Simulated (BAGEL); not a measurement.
# CH3GaO2 (SMILES O=[C](O)[GaH2]) at HF/6-31G(d) (density fitting with qzvpp-jkfit, spherical functions)

Aim: the vertical ionisation energy of CH3GaO2 at HF/6-31G* (density fitting with qzvpp-jkfit, spherical functions), from 2 runs. 

The results are computed with BAGEL 1.2.2.

5 further runs of the same task are left out: 5 that didn't finish.

**1. Starting point**

CH3GaO2: 7 atoms, total charge 0, spin state singlet. SMILES: `O=[C](O)[GaH2]`. The shape comes from GFN2-xTB, which is rough for such elements, and wasn't checked as a minimum. This is one conformer, not always the lowest.

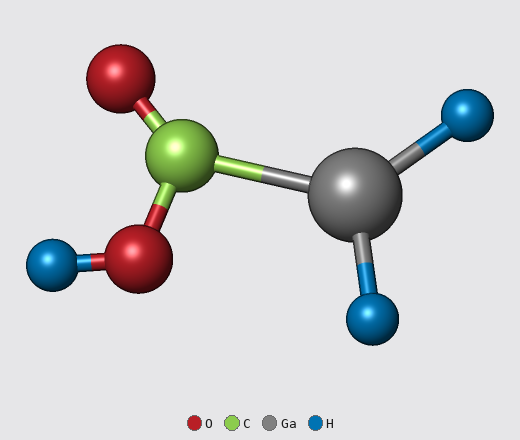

Viewed from a chosen angle; oxygen red, carbon green, gallium grey, hydrogen blue.

**2. A single-point energy at HF/6-31G(d) (density fitting with qzvpp-jkfit, spherical functions)**

hf.json

```json
{ "bagel": [

{
  "title": "molecule",
  "basis": "6-31gs.json",
  "df_basis": "qzvpp-jkfit",
  "angstrom": "true",
  "geometry": [
    { "atom": "O", "xyz": [       0.454100,      -0.671360,       1.885200 ] },
    { "atom": "C", "xyz": [       0.277040,      -0.369330,       0.738120 ] },
    { "atom": "O", "xyz": [       0.906570,      -0.972890,      -0.293110 ] },
    { "atom": "Ga", "xyz": [      -0.799870,       0.920870,      -0.423950 ] },
    { "atom": "H", "xyz": [       1.523920,      -1.676530,      -0.017910 ] },
    { "atom": "H", "xyz": [      -1.878470,       1.980250,       0.075320 ] },
    { "atom": "H", "xyz": [      -0.483290,       0.788990,      -1.963660 ] }
  ]
},

{
  "title": "hf"
},

{
  "title": "print",
  "file": "orbitals.molden",
  "orbitals": "true"
}

]}
```

The basis set 6-31G* is read from a file made from the Basis Set Exchange's data (not shown).

Command:

```sh
$ BAGEL_NUM_THREADS=1 BAGEL hf.json > hf.out
```

Output:

```text
* using 1 threads per process

  ===============================================================
  ===============================================================

  *** Geometry ***

  { "atom" : "O", "xyz" : [      0.858125,     -1.268687,      3.562512 ] },
  { "atom" : "C", "xyz" : [      0.523530,     -0.697933,      1.394845 ] },
  { "atom" : "O", "xyz" : [      1.713169,     -1.838496,     -0.553898 ] },
  { "atom" : "Ga", "xyz" : [     -1.511535,      1.740192,     -0.801149 ] },
  { "atom" : "H", "xyz" : [      2.879791,     -3.168183,     -0.033845 ] },
  { "atom" : "H", "xyz" : [     -3.549794,      3.742130,      0.142334 ] },
  { "atom" : "H", "xyz" : [     -0.913286,      1.490975,     -3.710780 ] },

  Number of auxiliary basis functions:      549

  Since a DF basis is specified, we compute 2- and 3-index integrals:
    o Being stored without compression. Storage requirement is 0.028 GB

  Number of basis functions:       80
  Number of electrons      :       56

    * METHOD: MOLECULE                             0.91

  *** RHF ***

  === Nuclear Repulsion ===
   237.5543074467

      * DIIS with orbital gradients will be used.

  === RHF iteration (6-31gs.json) ===
      0      -2112.01462915          0.02246726           0.21
      1      -2112.16397356          0.01632198           0.20
      2      -2112.26719764          0.00192946           0.20
      3      -2112.26951887          0.00107095           0.15
      4      -2112.27016642          0.00023757           0.28
      5      -2112.27023917          0.00012013           0.24
      6      -2112.27025880          0.00005496           0.18
      7      -2112.27026405          0.00001248           0.17
      8      -2112.27026416          0.00000591           0.23
      9      -2112.27026418          0.00000205           0.20
     10      -2112.27026418          0.00000074           0.28
     11      -2112.27026418          0.00000027           0.21
     12      -2112.27026418          0.00000007           0.17
     13      -2112.27026418          0.00000002           0.19
     14      -2112.27026418          0.00000001           0.20
    * SCF iteration converged.

    * Permanent dipole moment:
           (   -0.064248,    -0.000837,     0.712815) a.u.

    * METHOD: HF                                   3.69

    * METHOD: PRINT                                0.02

  ===============================================================
```

Run time: 5.4 s. Hardware: 1 thread of Intel Xeon at 2.50GHz (Skylake/Cascade Lake), shared host.

**3. The doublet cation at the same level**

input.json

```json
{ "bagel" : [

{
  "title" : "molecule",
  "basis" : "6-31gs.json",
  "df_basis" : "qzvpp-jkfit",
  "angstrom" : true,
  "geometry" : [
    { "atom" : "O", "xyz" : [       0.454100,      -0.671360,       1.885200 ] },
    { "atom" : "C", "xyz" : [       0.277040,      -0.369330,       0.738120 ] },
    { "atom" : "O", "xyz" : [       0.906570,      -0.972890,      -0.293110 ] },
    { "atom" : "Ga", "xyz" : [      -0.799870,       0.920870,      -0.423950 ] },
    { "atom" : "H", "xyz" : [       1.523920,      -1.676530,      -0.017910 ] },
    { "atom" : "H", "xyz" : [      -1.878470,       1.980250,       0.075320 ] },
    { "atom" : "H", "xyz" : [      -0.483290,       0.788990,      -1.963660 ] }
  ]
},

{ "title" : "uhf", "charge" : 1, "nopen" : 1 },

{ "title" : "print", "file" : "orbitals.molden", "orbitals" : true }

]}
```

The basis set 6-31G* is read from a file made from the Basis Set Exchange's data (not shown).

Command:

```sh
$ BAGEL_NUM_THREADS=1 BAGEL input.json > input.out
```

Output:

```text
* using 1 threads per process

  ===============================================================
  ===============================================================

  *** Geometry ***

  { "atom" : "O", "xyz" : [      0.858125,     -1.268687,      3.562512 ] },
  { "atom" : "C", "xyz" : [      0.523530,     -0.697933,      1.394845 ] },
  { "atom" : "O", "xyz" : [      1.713169,     -1.838496,     -0.553898 ] },
  { "atom" : "Ga", "xyz" : [     -1.511535,      1.740192,     -0.801149 ] },
  { "atom" : "H", "xyz" : [      2.879791,     -3.168183,     -0.033845 ] },
  { "atom" : "H", "xyz" : [     -3.549794,      3.742130,      0.142334 ] },
  { "atom" : "H", "xyz" : [     -0.913286,      1.490975,     -3.710780 ] },

  Number of auxiliary basis functions:      549

  Since a DF basis is specified, we compute 2- and 3-index integrals:
    o Being stored without compression. Storage requirement is 0.028 GB

  Number of basis functions:       80
  Number of electrons      :       56

    * METHOD: MOLECULE                             0.83

  *** Open-shell HF ***

  === Nuclear Repulsion ===
   237.5543074467

      * DIIS with orbital gradients will be used.

  === UHF iteration (6-31gs.json) ===
      0      -2111.55591586          0.04766687           0.34
      1      -2111.52682345          0.05632976           0.40
      2      -2111.44790690          0.05763447           0.42
      3      -2111.90232705          0.01173228           0.42
      4      -2111.92879813          0.00564379           0.45
      5      -2111.94117309          0.00275945           0.38
      6      -2111.94650496          0.00099972           0.40
      7      -2111.94763308          0.00039530           0.39
      8      -2111.94785299          0.00018473           0.37
      9      -2111.94797905          0.00008700           0.47
     10      -2111.94802039          0.00003949           0.48
     11      -2111.94803290          0.00001936           0.44
     12      -2111.94803634          0.00001011           0.45
     13      -2111.94803732          0.00000523           0.38
     14      -2111.94803782          0.00000317           0.46
     15      -2111.94803805          0.00000167           0.46
     16      -2111.94803811          0.00000108           0.43
     17      -2111.94803813          0.00000066           0.46
     18      -2111.94803814          0.00000043           0.34
     19      -2111.94803814          0.00000031           0.37
     20      -2111.94803814          0.00000023           0.53
     21      -2111.94803814          0.00000018           0.46
     22      -2111.94803814          0.00000012           0.47
     23      -2111.94803814          0.00000009           0.50
     24      -2111.94803814          0.00000007           0.40
     25      -2111.94803814          0.00000004           0.40
     26      -2111.94803814          0.00000002           0.36
     27      -2111.94803814          0.00000001           0.39
     28      -2111.94803814          0.00000001           0.38
    * SCF iteration converged.

    * S^2 (UHF) is 0.7746

    * Permanent dipole moment:
           (   -0.881205,     1.017571,    -0.597610) a.u.

    * METHOD: UHF                                 12.91

    * METHOD: PRINT                                0.02

  ===============================================================
```

It took 14 s on 1 thread of Intel Xeon at 2.50GHz (Skylake/Cascade Lake), shared host.

**4. Outcome**

Level: HF/6-31G* (density fitting with qzvpp-jkfit, spherical functions).

| quantity | value |
| --- | --- |
| singlet CH3GaO2: total energy | -2112.27026 Eh |
| singlet CH3GaO2: dipole moment | 1.82 D |
| singlet CH3GaO2: HOMO energy | -10.83 eV |
| singlet CH3GaO2: LUMO energy | 0.52 eV |
| singlet CH3GaO2: HOMO–LUMO gap | 11.35 eV |
| doublet cation: total energy | -2111.94804 Eh |
| doublet cation: ⟨S²⟩ | 0.775 |
| vertical ionisation energy (to the doublet cation) | 8.768 eV |

**Reading.** Removing an electron at fixed nuclei costs 8.77 eV (846 kJ/mol). The negative HOMO energy of the first species, 10.83 eV, lies 2.06 eV above that difference.
